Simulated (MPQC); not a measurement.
**Li2 (lithium dimer): levels of theory compared**

We compute a comparison of 6 runs (HF/def2-SVP, HF/6-31G*, B3LYP/6-31G, PBE0/def2-SVP, B3LYP/6-31G*, MP2/def2-SVPD) of Li2 (lithium dimer). 

The calculation is run with MPQC 2.3.1.

3 further runs of the same task are left out: 2 that didn't finish, 1 set aside as unsound or not needed.

### 1 The structure to begin with

The species is Li2 (2 atoms), meant as a singlet with charge 0. SMILES: `[Li][Li]`. Geometry: the measured bond length.

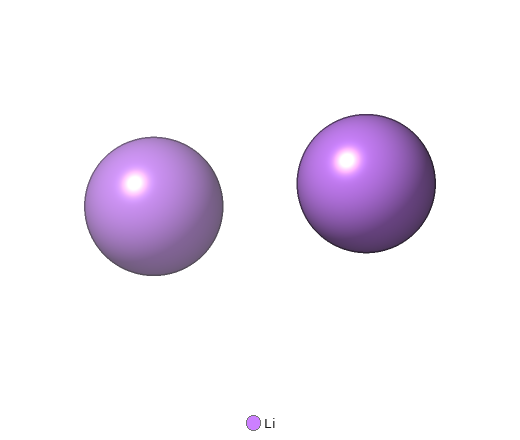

Viewed from a chosen angle; lithium purple.

### 2 Energy and gradient at HF/def2-SVP (run 1)

run.in reads:

```
molecule<Molecule>: (
   symmetry = c1
   unit = bohr
   { atoms geometry } = {
      Li [ 0.00000000   0.00000000   0.00000000 ]
      Li [ 0.00000000   0.00000000   5.05104896 ]
   }
)
basis<GaussianBasisSet>: (
   name = "def2-SVP"
   molecule = $:molecule
   basisdir = "."
   puream = yes
)
mpqc: (
   checkpoint = no
   savestate = no
   restart = no
   do_energy = yes
   do_gradient = yes
   optimize = no
   mole<CLHF>: (
      molecule = $:molecule
      basis = $:basis
      total_charge = 0
      memory = 1000000000
      print_evals = yes
      print_npa = yes
      maxiter = 120
      value_accuracy = 1e-08
      guess_wavefunction<CLHF>: (
         molecule = $:molecule
         total_charge = 0
         memory = 1000000000
         value_accuracy = 1e-3
         basis<GaussianBasisSet>: (
            name = "3-21G"
            molecule = $:molecule
         )
      )
   )
)
```

The basis set def2-SVP is read from a file made from the Basis Set Exchange's data (not shown).

Launch:

```bash
$ mpqc run.in > run.out
```

The log of the run:

```text
MPQC: Massively Parallel Quantum Chemistry
[...]
      CLSCF::init: total charge = 0
[...]
      nbasis = 18
[...]
      iter     1 energy =  -14.4478716501 delta = 2.08464e-01
[...]
  LUMO is     4   A =   0.008547
  total scf energy =  -14.8553007542
[...]
Value of the MolecularEnergy:  -14.8553007542
  Gradient of the MolecularEnergy:
      1    0.0000000000
      2    0.0000000000
      3    0.0056827150
      4   -0.0000000000
      5   -0.0000000000
      6   -0.0056827150
  Function Parameters:
    value_accuracy    = 7.379841e-09 (1.000000e-08) (computed)
    gradient_accuracy = 7.379841e-07 (1.000000e-06) (computed)
    hessian_accuracy  = 0.000000e+00 (1.000000e-04)
[...]
      symmetry = c1
[...]
```

It took 0.1 s on 1 thread of Arm Neoverse V1, shared host.

### 3 Energy and gradient at HF/6-31G(d) (spherical functions) (run 2)

job.in reads:

```
% Li2
molecule<Molecule>: (
    symmetry = c1
    unit = bohr
    { atoms geometry } = {
        Li [ 0.00000000   0.00000000   0.00000000 ]
        Li [ 0.00000000   0.00000000   5.05104896 ]
    }
)
basis<GaussianBasisSet>: (
    name = "6-31G*"
    molecule = $:molecule
    basisdir = "."
    puream = yes
)
mpqc: (
    checkpoint = no
    savestate = no
    restart = no
    do_energy = yes
    do_gradient = yes
    optimize = no
    mole<CLHF>: (
        molecule = $:molecule
        basis = $:basis
        total_charge = 0
        memory = 1000000000
        print_evals = yes
        print_npa = yes
        maxiter = 120
        value_accuracy = 1e-08
        guess_wavefunction<CLHF>: (
            molecule = $:molecule
            total_charge = 0
            memory = 1000000000
            value_accuracy = 1e-3
            basis<GaussianBasisSet>: (
                name = "STO-3G"
                molecule = $:molecule
            )
        )
    )
)
```

The basis set 6-31G* is read from a file made from the Basis Set Exchange's data (not shown).

Launch:

```bash
$ mpqc job.in > job.out
```

The log of the run:

```text
MPQC: Massively Parallel Quantum Chemistry
[...]
      CLSCF::init: total charge = 0
[...]
      nbasis = 10
[...]
      iter     1 energy =  -14.4918632231 delta = 3.90692e-01
[...]
  LUMO is     4   A =   0.017406
  total scf energy =  -14.8658769880
[...]
Value of the MolecularEnergy:  -14.8658769880
  Gradient of the MolecularEnergy:
      1    0.0000000000
      2    0.0000000000
      3    0.0045664544
      4   -0.0000000000
      5   -0.0000000000
      6   -0.0045664544
  Function Parameters:
    value_accuracy    = 2.585363e-10 (1.000000e-08) (computed)
    gradient_accuracy = 2.585363e-08 (1.000000e-06) (computed)
    hessian_accuracy  = 0.000000e+00 (1.000000e-04)
[...]
      symmetry = c1
[...]
```

Run time: 0.16 s. Hardware: 1 thread of Arm Neoverse V1, shared host.

Runs 3 to 5 aren't shown in full; the table further down has their settings and results.

### 4 Energy and gradient at MP2/def2-SVPD (run 6)

job.in reads:

```
% emacs should use -*- KeyVal -*- mode
molecule<Molecule>: (
  symmetry = auto
  unit = bohr
  { atoms geometry } = {
    Li [ 0.00000000 0.00000000 0.00000000 ]
    Li [ 0.00000000 0.00000000 5.05104896 ]
  }
)
basis<GaussianBasisSet>: (
  name = "def2-SVPD"
  molecule = $:molecule
  basisdir = "."
  puream = yes
)
mpqc: (
  checkpoint = no
  savestate = no
  restart = no
  do_energy = yes
  do_gradient = yes
  optimize = no
  mole<MBPT2>: (
    molecule = $:molecule
    basis = $:basis
    memory = 1000000000
    method = mp
    nfzc = 0
    reference<CLHF>: (
      molecule = $:molecule
      basis = $:basis
      total_charge = 0
      memory = 1000000000
      print_evals = yes
      maxiter = 100
      guess_wavefunction<CLHF>: (
        molecule = $:molecule
        total_charge = 0
        memory = 1000000000
        value_accuracy = 1e-3
        basis<GaussianBasisSet>: (
          name = "STO-3G"
          molecule = $:molecule
        )
      )
    )
  )
)
```

The basis set def2-SVPD is read from a file made from the Basis Set Exchange's data (not shown).

Launch:

```bash
$ mpqc -o job.out job.in
```

The log of the run:

```text
MPQC: Massively Parallel Quantum Chemistry
[...]
      CLSCF::init: total charge = 0
[...]
      nbasis = 10
[...]
      iter     1 energy =  -14.4918632231 delta = 3.94634e-01
[...]
  LUMO is     2 B1u =   0.008890
  total scf energy =  -14.8554191858
[...]
  MP2 correlation energy [au]:         -0.021166201257
  MP2 energy [au]:                    -14.876585387037
[...]
Value of the MolecularEnergy:  -14.8765853870
  Gradient of the MolecularEnergy:
      1    0.0000000000
      2    0.0000000000
      3    0.0047977940
      4    0.0000000000
      5    0.0000000000
      6   -0.0047977940
[...]
        symmetry = d2h
[...]
```

Run time: 0.18 s. Hardware: 1 thread of Arm Neoverse V1, shared host.

### 5 Overview of the runs

```csv
run,level,starting guess,integration grid,energy (Eh),HOMO energy (eV),LUMO energy (eV),HOMO–LUMO gap (eV),wall time
1,HF/def2-SVP,3-21G,–,-14.855301,-4.87,0.23,5.10,0.1 s
2,HF/6-31G* (spherical functions),STO-3G,–,-14.865877,-4.84,0.47,5.31,0.16 s
3,B3LYP/6-31G,STO-2G,xfine,-15.013781,-3.60,-1.34,2.26,1.2 s
4,PBE0/def2-SVP,STO-2G,xfine,-14.949609,-3.75,-1.28,2.46,1.6 s
5,B3LYP/6-31G* (spherical functions),STO-3G,xfine,-15.013967,-3.60,-1.35,2.25,2.4 s
6,MP2/def2-SVPD,STO-3G,–,-14.876585,-4.87,0.24,5.11,0.18 s
```

### 6 Summary of results

| quantity | value |
| --- | --- |
| run 6: total energy | -14.87659 Eh |
| run 6: HOMO energy (Hartree–Fock orbitals) | -4.87 eV |
| run 6: LUMO energy (Hartree–Fock orbitals) | 0.24 eV |
| run 6: HOMO–LUMO gap (Hartree–Fock orbitals) | 5.11 eV |
| run 6: correlation energy | -21.2 mEh |
| run 6: largest force on an atom | 0.247 eV/Å |

**Reading.** Over runs 1, 2, 3, 4, 5 the HOMO–LUMO gap runs from 2.25 eV (B3LYP/6-31G*) to 5.31 eV (HF/6-31G*). Exact exchange widens orbital gaps. Totals of different functionals can't be ranked against each other. All runs together took 5.7 s, the longest 2.4 s.
